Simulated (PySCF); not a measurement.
# C6H9NO2: reorganisation energies

Aim: compute the reorganisation energies of C6H9NO2 (`COC(/C=C\C=O)=C/N`).

Computed with PySCF 2.14.0 and routines of our own; the level stands in each step. Atoms count from 0.

## 1. The starting structure

18 atoms, charge 0, multiplicity 1; geometry from: GFN2-xTB.

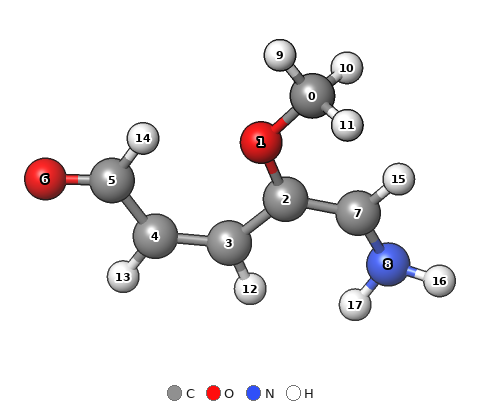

The starting geometry (carbon grey, oxygen red, nitrogen blue, hydrogen white).

## 2. Geometry optimisation at HF/def2-SV(P)

The job: settings as JSON, then the geometry in Å.

```
{"job": {"xc": "HF", "basis": "def2-SV(P)", "grid": 1, "kind": "geom"}, "charge": 0, "multiplicity": 1}
C      2.284223    -0.564836     0.169478
O      1.151883     0.181945    -0.187849
C     -0.096233    -0.255991     0.200034
C     -1.199149     0.552773    -0.237509
C     -1.224408     1.655271    -1.019118
C     -0.114280     2.324693    -1.664724
O     -0.243693     3.312673    -2.358267
C     -0.269329    -1.370362     0.958866
N     -1.465627    -1.947376     1.315921
H      3.128268    -0.039063    -0.274802
H      2.243260    -1.583098    -0.233255
H      2.420133    -0.605085     1.256289
H     -2.159555     0.211691     0.128493
H     -2.186029     2.115582    -1.211253
H      0.877882     1.883391    -1.492527
H      0.585912    -1.947877     1.274084
H     -1.446430    -2.535273     2.132915
H     -2.295587    -1.382740     1.231567
```

On the command line:

```
$ OMP_NUM_THREADS=1 python excited_run.py task.json out
```

The driver reads the jobs from task.json and runs them one after another.

The log of the run:

```text
step   0  E = -436.18731624  max force = 0.035205
step   1  E = -436.19009916  max force = 0.014574
step   2  E = -436.19011288  max force = 0.010908
step   3  E = -436.19114208  max force = 0.007140
step   4  E = -436.18809945  max force = 0.030040
step   5  E = -436.19059272  max force = 0.014896
step   6  E = -436.19142133  max force = 0.006895
step   7  E = -436.19173787  max force = 0.001323
step   8  E = -436.19178775  max force = 0.002126
step   9  E = -436.19181850  max force = 0.001262
step  10  E = -436.19179597  max force = 0.003214
step  11  E = -436.19184879  max force = 0.001152
step  12  E = -436.19182237  max force = 0.002259
step  13  E = -436.19186176  max force = 0.000907
step  14  E = -436.19186877  max force = 0.000187
optimisation converged
```

Wall time 1.9 min (1 thread of Arm Neoverse N1, shared host); peak memory 0.57 GiB.

Step by step: (the energy doesn't fall at every step)

```csv
step,energy from step 0 (eV),largest force component (eV/Å)
0,0.0000,1.8103
1,-0.0757,0.7494
2,-0.0761,0.5609
3,-0.1041,0.3672
4,-0.0213,1.5447
5,-0.0892,0.7660
6,-0.1117,0.3546
7,-0.1203,0.0680
8,-0.1217,0.1093
9,-0.1225,0.0649
10,-0.1219,0.1653
11,-0.1233,0.0592
12,-0.1226,0.1162
13,-0.1237,0.0466
14,-0.1239,0.0096
```

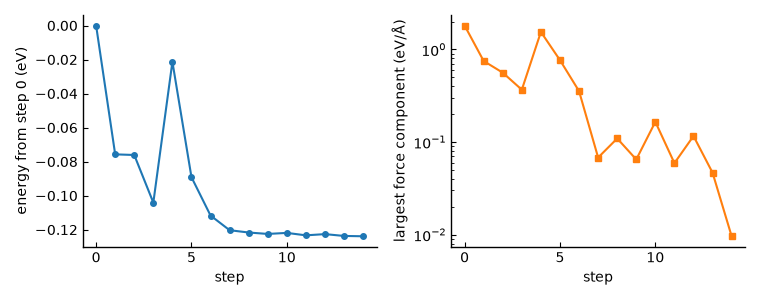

Energy and largest force along the relaxation.

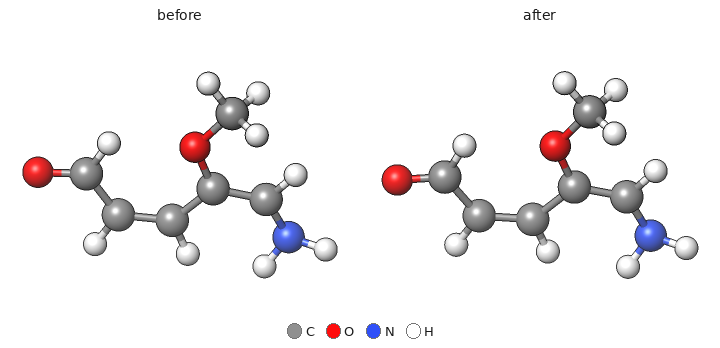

The geometry before (left) and after (right).

Close pairs (by a distance rule), those that changed most:

```
 bond  before (Å)  after (Å)  change (Å)
C4–C5       1.448      1.483      +0.035
C2–C3       1.436      1.464      +0.028
C5–O6       1.214      1.189      -0.025
O1–C2       1.378      1.359      -0.020
C2–C7       1.359      1.340      -0.020
C7–N8       1.375      1.392      +0.017
C0–O1       1.403      1.388      -0.015
C3–C4       1.352      1.338      -0.014
```

The end geometry stands in the next job.

```
                         at the end point                value
  point group (found at 0.08 Å tolerance)                   C1
rotational constants (GHz, main isotopes)  2.637, 0.940, 0.697
                        dipole moment (D)                 6.41
```

## 3. Relaxation after adding or removing an electron (C6H9NO2+ (doublet)): UKS HF/def2-SV(P)

The job: settings as JSON, then the geometry in Å.

```
{"job": {"kind": "ionopt", "ions": [1], "xc": "HF", "basis": "def2-SV(P)", "grid": 1}, "charge": 1, "multiplicity": 2}
C      2.288841    -0.537653     0.111135
O      1.122329     0.133402    -0.229244
C     -0.092575    -0.317407     0.178739
C     -1.214652     0.514099    -0.260927
C     -1.245327     1.639631    -0.983045
C     -0.130128     2.416162    -1.576250
O     -0.332528     3.420191    -2.180728
C     -0.259722    -1.429381     0.906800
N     -1.451946    -2.016422     1.322468
H      3.112198     0.023974    -0.326091
H      2.301271    -1.554727    -0.292315
H      2.427188    -0.580096     1.196024
H     -2.184411     0.148195     0.049760
H     -2.214344     2.082158    -1.184701
H      0.884650     2.036486    -1.440781
H      0.606949    -2.010959     1.184293
H     -1.369782    -2.527770     2.179725
H     -2.265512    -1.434550     1.332059
```

Method: UKS HF/def2-SV(P) geometry optimisation of the ion from the geometry of its parent, gas phase.

The log of the run:

```text
step       E/Eh        max force   <S^2>
  0    -435.93951999   0.123836   1.0942
  1    -435.96784021   0.030325   1.2111
  2    -435.96943452   0.021283   1.2138
  3    -435.97032004   0.016479   1.2224
  4    -435.97048696   0.020903   1.2191
  5    -435.97220080   0.007403   1.2168
  6    -435.97275136   0.003499   1.2197
  7    -435.97238749   0.008295   1.2150
  8    -435.97282213   0.003362   1.2180
  9    -435.97263380   0.009267   1.2202
 10    -435.97292800   0.003699   1.2194
 11    -435.97295046   0.002609   1.2189
 12    -435.97299250   0.000874   1.2187
 13    -435.97300175   0.000443   1.2188
optimisation converged
```

It took 2.9 min on 1 thread of Arm Neoverse N1, shared host; peak memory 0.6 GiB.

Key values:

| quantity | value |
| --- | --- |
| geometry moved (RMSD) | 0.120 Å |
| ⟨S²⟩ | 1.219 |

Bonds of the start that changed most:

```csv
bond,start (Å),end (Å)
C7–N8,1.392,1.306
C2–C7,1.340,1.418
O1–C2,1.359,1.307
C3–C4,1.338,1.386
C2–C3,1.464,1.429
C0–O1,1.388,1.420
```

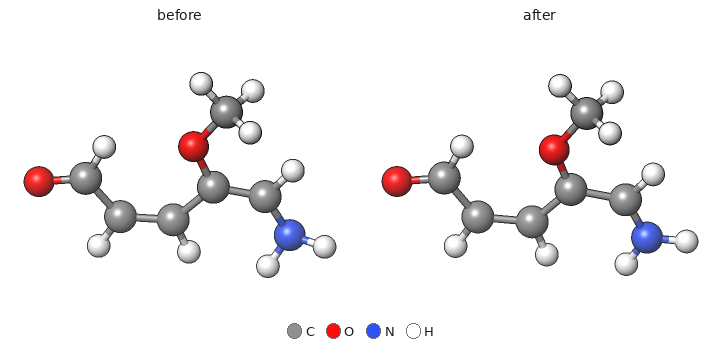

Before and after.

Mulliken spin populations:

C0 -0.01; O1 0.07; C2 0.55; C3 -0.81; C4 0.91; C5 -0.60; O6 0.54; C7 0.03; N8 0.34; H9 0.00; H10 0.01; H11 0.01; H12 0.05; H13 -0.06; H14 0.03; H15 -0.01; H16 -0.03; H17 -0.03

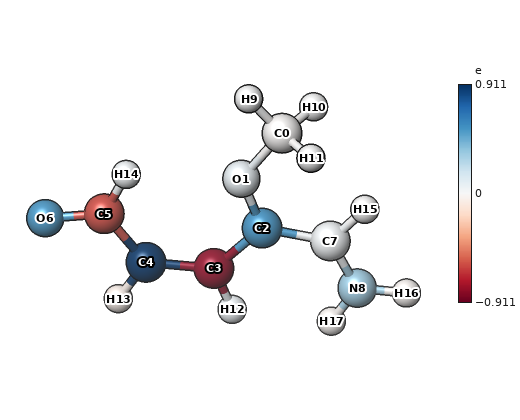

Mulliken spin populations, as colours on the atoms.

## 4. Reorganisation energies: UKS HF/def2-SV(P)

Settings changed since step 3:

```diff
@@ -1,2 +1,2 @@
-{"job": {"kind": "ionopt", "ions": [1], "xc": "HF", "basis": "def2-SV(P)", "grid": 1}, "charge": 1, "multiplicity": 2}
+{"job": {"kind": "reorg", "ions": [1, -1], "xc": "HF", "basis": "def2-SV(P)", "grid": 1}, "charge": 0, "multiplicity": 1}
 C      2.288841    -0.537653     0.111135
```

With the program's defaults for keys left out, this is: UKS HF/def2-SV(P) four-point reorganisation energy, gas phase.

The log of the run:

```text
final grid: 68808 points
cycle   1  E = -435.9575230967  dE =  2.343e+00  |g| = 9.017e-01  |ddm| = 4.369e+00
cycle   2  E = -436.1103643786  dE = -1.528e-01  |g| = 6.250e-01  |ddm| = 1.821e+00
cycle   3  E = -436.1859844496  dE = -7.562e-02  |g| = 1.046e-01  |ddm| = 9.994e-01
cycle   4  E = -436.1910160520  dE = -5.032e-03  |g| = 3.697e-02  |ddm| = 2.188e-01
cycle   5  E = -436.1916584518  dE = -6.424e-04  |g| = 1.520e-02  |ddm| = 9.096e-02
cycle   6  E = -436.1918215383  dE = -1.631e-04  |g| = 7.040e-03  |ddm| = 4.828e-02
cycle   7  E = -436.1918638935  dE = -4.236e-05  |g| = 2.626e-03  |ddm| = 3.248e-02
cycle   8  E = -436.1918681490  dE = -4.256e-06  |g| = 8.284e-04  |ddm| = 9.365e-03
cycle   9  E = -436.1918687169  dE = -5.679e-07  |g| = 2.579e-04  |ddm| = 3.303e-03
cycle  10  E = -436.1918687664  dE = -4.951e-08  |g| = 9.300e-05  |ddm| = 7.166e-04
cycle  11  E = -436.1918687712  dE = -4.841e-09  |g| = 2.508e-05  |ddm| = 2.462e-04
cycle  12  E = -436.1918687716  dE = -3.920e-10  |g| = 1.129e-05  |ddm| = 7.061e-05
converged SCF energy = -436.1918687716

hole transfer: vertical 6.6954 eV, relaxation of the ion converged
  adiabatic 5.9557 eV, lambda(ion) 0.7398, lambda(parent) 0.5308, total 1.2705 eV

electron transfer: vertical -1.1806 eV, relaxation of the ion skipped
```

It took 18 s on 1 thread of Arm Neoverse N1, shared host; peak memory 0.66 GiB.

## 5. Summary of results

| quantity | value |
| --- | --- |
| point group | C1 |
| rotational constants (main isotopes) | 2.64, 0.94, 0.70 GHz |
| geometry moved (RMSD) (step 3, UKS HF/def2-SV(P)) | 0.120 Å |
| hole reorganisation energy (step 4, UKS HF/def2-SV(P)) | 1.2705 eV |

Over 14 steps the energy fell by 0.124 eV; of the close pairs, C4–C5 changed most, 1.448 to 1.483 Å. No frequency check was run at this level, so the end point may be a saddle. In step 3 the state is spin-contaminated. In step 3 (relaxation after adding or removing an electron), among the bonds C7–N8 changes most, from 1.392 to 1.306 Å. In step 4 the cation is spin-contaminated.
